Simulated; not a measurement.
Input file:

```
crystal:
  periodic: [false, false, false]
  atoms:
    - symbol: "N"
      position_ang: [-2.221708, 1.137290, -0.082508]
    - symbol: Si
      position_ang: [-0.900125, 0.232472, -0.499034]
    - symbol: Si
      position_ang: [-2.458042, 0.283041, 1.489692]
    - symbol: H
      position_ang: [-1.967396, 1.410452, 2.463930]
basis:
  gaussian:
    orbitals: def2-TZVPD
output:
  forces: true
  orbitals: {seedname: orbitals}
magnetization:
  spin_polarized: true
  initial_magnetization: 1
hamiltonian:
  xc: pbe0
total_charge: -1
```

Run with:

```sh
dft run input.yaml --threads 1 --pin off --max-ram 2610MiB --events-out events.jsonl --progress --plain --runs-dir runs
```

Geometry: PBE0-D3(BJ)/def2-SVPD; the highest occupied orbital lies above zero, a sign that basis and functional describe the outermost electron poorly.

Theory: isolated molecule in a Gaussian basis; Kohn-Sham density functional theory, functional PBE0.

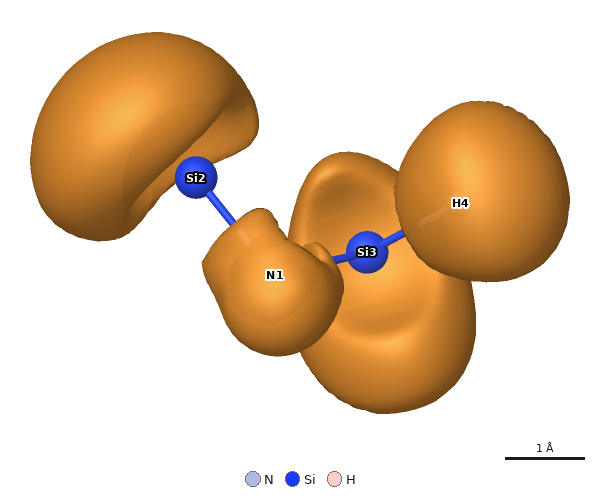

HNSi₂ (charge −1, doublet). Isosurface of the ELF at 0.8 (orange), seen at an oblique angle. Only the valence region is drawn (cores and ρ < 0.01 e/Å³ removed).

Question: Where are the electrons localised?

Answer: The surface consists of one region around a hydrogen nucleus, two lobes on Si, pointing away from the bonds (non-bonding electrons) and one region wrapped around N (its valence shell).

Values along some short contacts:
Si–N (1.65 Å): the ELF peaks at about 0.85 between the atoms; a short, strongly polar bond. Si–H (1.57 Å): the ELF climbs to about 1 towards the hydrogen, as it does in any bond to H.

The run behind this (4 atoms in its input) took 7.2 s (wall time) on one thread of Intel Xeon 6975P-C (Granite Rapids). The host was shared with other jobs. The program was a development build.
